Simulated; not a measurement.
## Tc of Al (Fm-3m) from its phonons

Aim: the phonon-mediated transition temperature of Al (Fm-3m) at ambient pressure, over a range of μ*. The cell shown first is a relaxed one, from steps not shown here.

Program: an electronic-structure code. Level of theory: DFT PBE, scalar-relativistic, plane waves, PseudoDojo norm-conserving pseudopotentials, in the first sound run; inputs show where later runs differ. Results are calculated unless marked as measured.

## 1. The cell after earlier relaxation steps

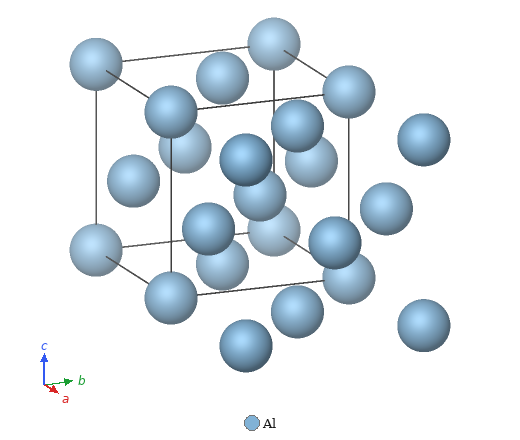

Start, viewed slightly off an axis; aluminium light blue. 2×1×1 cells are drawn. This picture shows the conventional cell, with its axes. Some periodic images of atoms are drawn too.

## 2. Electron–phonon run: PseudoDojo files

The run that gives the couplings also evaluates McMillan's and Allen and Dynes's formulas and, where asked, the Eliashberg equations, over a range of μ*.

Contents of input.yaml:

```yaml
crystal:
  lattice:
    - [0.0, 2.0200827828, 2.0200827828]
    - [2.0200827828, 0.0, 2.0200827828]
    - [2.0200827828, 2.0200827828, 0.0]
  atoms:
    - { symbol: Al, position: [0.0, 0.0, 0.0] }
kpoints:
  mp_grid: { grid: [9, 9, 9] }
hamiltonian:
  xc: pbe
  pseudopotentials: { kind: nc, accuracy: standard }
scf:
  occupations: { method: methfessel_paxton, width: 0.2 }
output:
  eigenvalues: true
phonons:
  method: dfpt
  qmesh: [3, 3, 3]
  temperatures: { t_max: 1000, t_step: 50 }
  qpath:
    path:
      - [[0.0, 0.0, 0.0], [0.5, 0.0, 0.5], [0.625, 0.25, 0.625]]
      - [[0.375, 0.375, 0.75], [0.0, 0.0, 0.0], [0.5, 0.5, 0.5], [0.5, 0.25, 0.75], [0.5, 0.0, 0.5]]
    npoints: 10
  electrical_resistivity:
    mesh: [16, 16, 16]
    temperatures: [20.0, 50.0, 80.0, 100.0, 150.0, 200.0, 273.0, 300.0, 400.0, 500.0, 600.0, 800.0]
  superconductivity: { mesh: [16, 16, 16], eliashberg_equations: false }
```

Started as:

```
$ dft run input.yaml --threads 4 --pin off --max-ram 10240MiB --backend cpu --events-out ev --progress --plain --runs-dir out
```

Numbers of over 12 decimals in the logs are rounded to 6 here.

Log:

```text
Engine: dft, aarch64-unknown-linux-gnu
Pseudopotentials: kind: nc
Pseudopotential: Al, nc, valence charge 3, recommended cutoff 544.227725 eV (normal), Al.nc.paw (PseudoDojo's, or run here from an input of PseudoDojo's; its table is named by hamiltonian.pseudopotentials.accuracy)
Functional definition: PBE
  parameter kappa = 0.804
  parameter beta = 0.066725
  exchange = pbe_x(kappa = kappa, mu = beta*pi^2/3)
  correlation = pbe_c(beta = beta)
Crystal: 1 atoms, lattice volume = 16.487 Å³
Basis set: ecut = 544.227725 eV, 531 PW (Γ), exchange–correlation on 48×48×48 points (8 copies of the dense FFT grid, shifted against one another)
Bands: 6, of which v1, the nominal top of the filled ones, is band 2 counted from 1 (1 counted from 0)
Symmetry: 48 space group operations
k-points: 35 of 729
Non-local potential: Al, projectors of the file, l = 0: 2, l = 1: 2, l = 2: 2
Initial density: superposition of atomic densities (chi_scale 0.1, normalization cell)
Initial wavefunctions: pseudopotential atomic-orbital guess
Functional: x = pbe(κ = 0.804, μ = 0.219515), c = pbe(β = 0.066725)
SCF iter   1: F=—  HF=-63.055932 eV  |F-HF|=—  |Δ(HF+E_count)|=         —  Δρ=2.20e-2  dr2=7.82e-2  ethr=3.10e-3  ⟨swp⟩=4.6  Hψ=1816  notcnv=0
preconditioner: auto → none  [insulator: Δε(μ)=0.143 eV  Ē_g=13.259 eV  σ=0.200 eV  W_gap=0.54  n_scr=0 (ndim 8)  ℏωp=15.8 eV  f_vac=0.000  D(μ)=0.66/eV (n_scr^D=0)  ε∞_Penn≈2.4]
SCF iter   2: F=—  HF=-63.039996 eV  |F-HF|=—  |Δ(HF+E_count)|=   1.59e-2  S|Δr|=    0.00e0  Δρ=1.05e-2  dr2=1.76e-2  ethr=2.61e-3  ⟨swp⟩=1.0  Hψ=490  notcnv=0
SCF iter   3: F=—  HF=-63.035325 eV  |F-HF|=—  |Δ(HF+E_count)|=   4.67e-3  S|Δr|=    0.00e0  Δρ=1.86e-4  dr2=5.78e-6  ethr=5.87e-4  ⟨swp⟩=1.0  Hψ=194  notcnv=0
SCF iter   4: F=—  HF=-63.035344 eV  |F-HF|=—  |Δ(HF+E_count)|=   1.90e-5  S|Δr|=    0.00e0  Δρ=2.18e-5  dr2=2.56e-8  ethr=1.93e-7  ⟨swp⟩=2.3  Hψ=264  notcnv=0
SCF iter   5: F=—  HF=-63.035343 eV  |F-HF|=—  |Δ(HF+E_count)|=   4.25e-7  S|Δr|=    0.00e0  Δρ=3.70e-6  dr2=8.52e-10  ethr=8.52e-10  ⟨swp⟩=2.0  Hψ=248  notcnv=0
SCF iter   6: F=—  HF=-63.035343 eV  |F-HF|=—  |Δ(HF+E_count)|=   1.01e-9  S|Δr|=    0.00e0  Δρ=5.54e-7  dr2=1.58e-11  ethr=2.84e-11  ⟨swp⟩=1.2  Hψ=200  notcnv=0
SCF iter   7: F=-63.035343 eV  HF=-63.035343 eV  |F-HF|=1.63e-13  |Δ(HF+E_count)|=  2.52e-11  S|Δr|=    0.00e0  Δρ=5.19e-8  dr2=1.45e-13  ethr=1.00e-12  ⟨swp⟩=7.4  Hψ=956  notcnv=0
SCF 1 converged in 7 iterations: F = -63.035343 eV  dr2 = 1.45e-13
NSCF: frozen V_eff on 35 k-points
NSCF: frozen V_eff on 75 k-points
DFPT response loops at q = (0, 0, 0) (fractional): preconditioner auto → Kerker (q_TF=auto, 2.054 Å⁻¹) (partly filled bands, converged f_vac=0.000); β = 1.00, the filter's whole step (`scf.mixing.beta` (0.50) is not read by the response loops under this deck's `scf.mixing.preconditioner`; to damp them name `kerker` or `kerker_dos`, under which they read `scf.mixing.beta`, and type it under 1.00, their step now; both keys bind the ground state too); Broyden in place of MSR1
NSCF: frozen V_eff on 810 k-points
DFPT response loops at q = (0, 0, 0.333333) (fractional): mixed as the last ones told, above
NSCF: frozen V_eff on 450 k-points
DFPT response loops at q = (0, 0.333333, 0.333333) (fractional): mixed as the last ones told, above
NSCF: frozen V_eff on 810 k-points
DFPT response loops at q = (0, 0.333333, -0.333333) (fractional): mixed as the last ones told, above
SCF iter   1: F=—  HF=-63.055932 eV  |F-HF|=—  |Δ(HF+E_count)|=         —  Δρ=2.20e-2  dr2=7.82e-2  ethr=3.10e-3  ⟨swp⟩=4.6  Hψ=1816  notcnv=0
SCF iter   2: F=—  HF=-63.039996 eV  |F-HF|=—  |Δ(HF+E_count)|=   1.59e-2  S|Δr|=    0.00e0  Δρ=1.05e-2  dr2=1.76e-2  ethr=2.61e-3  ⟨swp⟩=1.0  Hψ=490  notcnv=0
SCF iter   3: F=—  HF=-63.035325 eV  |F-HF|=—  |Δ(HF+E_count)|=   4.67e-3  S|Δr|=    0.00e0  Δρ=1.86e-4  dr2=5.78e-6  ethr=5.87e-4  ⟨swp⟩=1.0  Hψ=194  notcnv=0
SCF iter   4: F=—  HF=-63.035344 eV  |F-HF|=—  |Δ(HF+E_count)|=   1.90e-5  S|Δr|=    0.00e0  Δρ=2.18e-5  dr2=2.56e-8  ethr=1.93e-7  ⟨swp⟩=2.3  Hψ=264  notcnv=0
SCF iter   5: F=—  HF=-63.035343 eV  |F-HF|=—  |Δ(HF+E_count)|=   4.25e-7  S|Δr|=    0.00e0  Δρ=3.70e-6  dr2=8.52e-10  ethr=8.52e-10  ⟨swp⟩=2.0  Hψ=248  notcnv=0
SCF iter   6: F=—  HF=-63.035343 eV  |F-HF|=—  |Δ(HF+E_count)|=   1.01e-9  S|Δr|=    0.00e0  Δρ=5.54e-7  dr2=1.58e-11  ethr=2.84e-11  ⟨swp⟩=1.2  Hψ=200  notcnv=0
SCF iter   7: F=-63.035343 eV  HF=-63.035343 eV  |F-HF|=1.63e-13  |Δ(HF+E_count)|=  2.52e-11  S|Δr|=    0.00e0  Δρ=5.21e-8  dr2=1.42e-13  ethr=1.00e-12  ⟨swp⟩=2.0  Hψ=350  notcnv=0
SCF 2 converged in 7 iterations: F = -63.035343 eV  dr2 = 1.42e-13
NSCF: frozen V_eff on 35 k-points
NSCF: frozen V_eff on 72 k-points
[...]
SCF converged after 7 iterations
Stability not checked: this state was not tested for a lower state beside it, because cold or Methfessel-Paxton smearing, or corrected tetrahedra, fill the levels in a way that the test cannot read (fill_not_monotonic; see scf.lower_state_search)
Free energy (F): -63.035343 eV
Harris-Foulkes:  -63.035343 eV  (|F-HF|=1.63e-13)
Internal energy: -63.034209 eV  (E = F + TS)
E sigma→0 (E₀):  -63.035060 eV
Entropy (-TS):   -0.001135 eV (-1.135 meV/atom)
Fermi energy:    7.899314 eV
--- Per-component energies (eV) ---
  E_band       = 10.559240
  E_kinetic    = 23.299883
  E_local      = 6.331951  (includes V_loc(G=0)·N_el)
  E_nonlocal   = 10.252910
  E_hartree    = 0.102237
  E_xc         = -29.486641
  E_vxc        = -29.529977  (∫ρ·V_xc dr)
  E_ewald      = -73.534548
  E_smearing   = -0.001135  (= −TS)
  E_closure    = 0.000000  (closes the sum)
  Σ components = -63.035343   (vs F -63.035343, Δ=0.00e0)
--- Band table (eV; the first three rows and the last of 35) ---
  k-point 0: bands = ["-3.2050", "20.5553", "20.5553", "20.5553", "22.0363", "22.0363"]
  k-point 1: bands = ["-2.8696", "16.8183", "19.7316", "19.7316", "22.6858", "23.3531"]
  k-point 2: bands = ["-1.8678", "12.4208", "18.9596", "18.9596", "22.3573", "23.1873"]
  k-point 34: bands = ["5.4225", "7.6808", "8.9387", "9.7940", "22.5169", "23.5502"]
--- Phonons (Γ-DFPT): 1 representative perturbation + reference (Σ response iterations 3) ---
  ASR residual: 3.498e-5 → 0.000e0 eV/Å²; symmetrization residual: 2.033e-20 eV/Å²
  ASR residual per site (eV/Å²): 3.50e-5
  Γ frequencies (cm⁻¹): 0.00 0.00 0.00
--- Phonons (arbitrary-q DFPT): 4 irreducible q on the 3×3×3 mesh ---
  q = [0.0000, 0.0000, 0.0000] (star 1, of the zone-centre solve; hermiticity 6.34e-27, symmetrization 5.81e-16): 0.00 0.00 0.00
[...]
200.00      1.4027e0              no      1.4027e0      1.4027e0      1.4027e0        1.4475e0          1.6472e0
    273.00      2.1037e0              no      2.1037e0      2.1037e0      2.1037e0        2.1440e0          2.5148e0
    300.00      2.3559e0              no      2.3559e0      2.3559e0      2.3559e0        2.3963e0          2.8255e0
    400.00      3.2704e0              no      3.2704e0      3.2704e0      3.2704e0        3.3158e0          3.9479e0
    500.00      4.1688e0              no      4.1688e0      4.1688e0      4.1688e0        4.2230e0          5.0456e0
    600.00      5.0604e0              no      5.0604e0      5.0604e0      5.0604e0        5.1247e0          6.1320e0
    800.00      6.8334e0              no      6.8334e0      6.8334e0      6.8334e0        6.9197e0          8.2879e0
  mean free path at 20 K (of a tensor a third of its trace): 388872 nm by what each carries, 145314 by the Fermi surface alone
  mean free path at 50 K (of a tensor a third of its trace): 1805 nm by what each carries, 1198 by the Fermi surface alone
  Hall coefficient in a weak field at 50 K (a third of the trace): -3.396e-11 m³/C (as a tensor it moves by 26.2 % between the two finest meshes); by each state's relaxation time: -4.211e-11 m³/C; by a constant relaxation time: -1.802e-11 m³/C
  mean free path at 80 K (of a tensor a third of its trace): 291 nm by what each carries, 233 by the Fermi surface alone
  Hall coefficient in a weak field at 80 K (a third of the trace): -2.779e-11 m³/C (as a tensor it moves by 26.0 % between the two finest meshes); by each state's relaxation time: -3.430e-11 m³/C; by a constant relaxation time: -1.791e-11 m³/C
  mean free path at 100 K (of a tensor a third of its trace): 152 nm by what each carries, 130 by the Fermi surface alone
  Hall coefficient in a weak field at 100 K (a third of the trace): -2.798e-11 m³/C (as a tensor it moves by 24.1 % between the two finest meshes); by each state's relaxation time: -3.478e-11 m³/C; by a constant relaxation time: -1.785e-11 m³/C
  mean free path at 150 K (of a tensor a third of its trace): 63.4 nm by what each carries, 58.1 by the Fermi surface alone
  Hall coefficient in a weak field at 150 K (a third of the trace): -2.932e-11 m³/C (as a tensor it moves by 21.9 % between the two finest meshes); by each state's relaxation time: -3.623e-11 m³/C; by a constant relaxation time: -1.775e-11 m³/C
  mean free path at 200 K (of a tensor a third of its trace): 39.9 nm by what each carries, 37.4 by the Fermi surface alone
  Hall coefficient in a weak field at 200 K (a third of the trace): -3.010e-11 m³/C (as a tensor it moves by 21.5 % between the two finest meshes); by each state's relaxation time: -3.678e-11 m³/C; by a constant relaxation time: -1.768e-11 m³/C
  mean free path at 273 K (of a tensor a third of its trace): 26.3 nm by what each carries, 24.9 by the Fermi surface alone
  Hall coefficient in a weak field at 273 K (a third of the trace): -3.052e-11 m³/C (as a tensor it moves by 21.5 % between the two finest meshes); by each state's relaxation time: -3.705e-11 m³/C; by a constant relaxation time: -1.758e-11 m³/C
  mean free path at 300 K (of a tensor a third of its trace): 23.4 nm by what each carries, 22.2 by the Fermi surface alone
  Hall coefficient in a weak field at 300 K (a third of the trace): -3.059e-11 m³/C (as a tensor it moves by 21.6 % between the two finest meshes); by each state's relaxation time: -3.708e-11 m³/C; by a constant relaxation time: -1.753e-11 m³/C
  mean free path at 400 K (of a tensor a third of its trace): 16.8 nm by what each carries, 16.0 by the Fermi surface alone
  Hall coefficient in a weak field at 400 K (a third of the trace): -3.061e-11 m³/C (as a tensor it moves by 22.0 % between the two finest meshes); by each state's relaxation time: -3.705e-11 m³/C; by a constant relaxation time: -1.735e-11 m³/C
  mean free path at 500 K (of a tensor a third of its trace): 13.2 nm by what each carries, 12.6 by the Fermi surface alone
  Hall coefficient in a weak field at 500 K (a third of the trace): -3.048e-11 m³/C (as a tensor it moves by 22.2 % between the two finest meshes); by each state's relaxation time: -3.687e-11 m³/C; by a constant relaxation time: -1.714e-11 m³/C
  mean free path at 600 K (of a tensor a third of its trace): 10.8 nm by what each carries, 10.4 by the Fermi surface alone
  Hall coefficient in a weak field at 600 K (a third of the trace): -3.026e-11 m³/C (as a tensor it moves by 22.2 % between the two finest meshes); by each state's relaxation time: -3.661e-11 m³/C; by a constant relaxation time: -1.692e-11 m³/C
  mean free path at 800 K (of a tensor a third of its trace): 8.00 nm by what each carries, 7.67 by the Fermi surface alone
  Hall coefficient in a weak field at 800 K (a third of the trace): -2.976e-11 m³/C (as a tensor it moves by 22.0 % between the two finest meshes); by each state's relaxation time: -3.602e-11 m³/C; by a constant relaxation time: -1.649e-11 m³/C
  the resistivity times a path that all electrons share, by the Fermi surface of the deck's mesh alone (a third of the trace): 5.242e-16 Ω·m²
  not converged in the mesh (λ_tr; the resistivity at 20 K by 28.50 %; the resistivity at 150 K by 2.46 %; the resistivity at 200 K by 2.68 %; the resistivity at 273 K by 2.68 %; the resistivity at 300 K by 2.65 %; the resistivity at 400 K by 2.48 %; the resistivity at 500 K by 2.41 %; the resistivity at 600 K by 2.48 %; the resistivity at 800 K by 2.97 %): between neighbouring meshes, the two finest first, λ moves b [...]
  vibrations of 27 cells: unjudged by the run; compare a larger repeat
  the changes of the potential over all sites missed a rigid shift's by 0.00 % (the site terms' by 0.00 %)
  at the force constants' own smearing the fine mesh and the k-points of their solves give squared frequencies that differ by 14.4 % of the larger at the most, at (0, 0, 0.3333)
--- Superconductivity: potentials and phonons of a 3×3×3 supercell ---
  pairing by harmonic phonons, in the closed forms alone; spin fluctuations are left out, and so is spin–orbit coupling
           mesh         λ    ħω_log (meV)  μ* declared at (meV)
       16×16×16    0.4040          24.530               27.842
          8×8×8    0.4040          25.197               28.098
          4×4×4    0.4551          27.445               29.328
  λ by the species' shares of the modes' patterns: Al 0.4040
  transition temperature on the deck's mesh (K), isotropic and anisotropic, restricted to the Fermi surface (FSR) and over the full bandwidth (FBW), and the last with the density of states resolved in a narrower window:
        μ*   McMillan   Allen–Dynes      iso. FSR      iso. FBW    aniso. FSR    aniso. FBW  narrow window
      0.08      1.946         1.979             -             -             -             -              -
      0.10      1.265         1.284             -             -             -             -              -
      0.12      0.755         0.766             -             -             -             -              -
      0.13      0.561         0.569             -             -             -             -              -
      0.14      0.403         0.408             -             -             -             -              -
      0.16      0.184         0.187             -             -             -             -              -
      0.20      0.018         0.018             -             -             -             -              -
  not judged without the Eliashberg equations: between neighbouring meshes, the two finest first, λ moves by 0.02 % and 12.67 %
  vibrations of 27 cells: unjudged by the run; compare a larger repeat
  the changes of the potential over all sites missed a rigid shift's by 0.00 % (the site terms' by 0.00 %)
  at the force constants' own smearing the fine mesh and the k-points of their solves give squared frequencies that differ by 14.4 % of the larger at the most, at (0, 0, 0.3333)
```

Elapsed: 41 s, on 4 threads of Arm Neoverse V1, shared host; peak memory 1.7 GiB.

The column dr2 measures how far the density is from self-consistency, as an energy; F and HF (Harris–Foulkes) agree once it is small.

Numbers from this step:

* volume per atom: 16.49 Å³
* metallic on mesh: yes
* gap on the k-mesh: 0 eV
* zero point energy: 0.03789 eV/cell
* share of imaginary modes in the plain interpolation between solved wavevectors: 0
* highest frequency, solved or plainly interpolated: 319.6 cm⁻¹
* Debye temperature (second moment): 396 K
* resistivity at 300 K: 2.356 μΩ cm
* coupling constant λ: 0.404
* density of states at the Fermi level: 0.1901 states/eV a spin and cell
* log mean phonon energy ħω_log: 24.53 meV
* transport coupling constant λ_tr: 0.3296, 0.3296, 0.3296 (xx, yy, zz)
* Drude plasma energy: 12.36, 12.36, 12.36 eV (xx, yy, zz)
* resistivity times mean free path: 5.242, 5.242, 5.242 × 10⁻¹⁶ Ω m² (xx, yy, zz)
* second-moment phonon energy ħω₂: 27.84 meV
* coupling λ by branch: 0.091, 0.118, 0.195 (branches by rank of frequency)

Transition temperatures:

```
  μ*  McMillan Tc (K)  Allen–Dynes Tc (K)
0.08             1.95                1.98
 0.1             1.26                1.28
0.12            0.755               0.766
0.13            0.561               0.569
0.14            0.403               0.408
0.16            0.184               0.187
 0.2            0.018              0.0182
```

[end of part 1 of 2]

[Logs are printed without paths, hosts, clocks, repeated set-up lines and the standing remarks that a program may print on its own settings, such as how far it seeks lower states.]

[Hosts, paths, dates, database ids (printed as entryN), source tags and the programs' standing remarks are cut or masked in the printed files.]
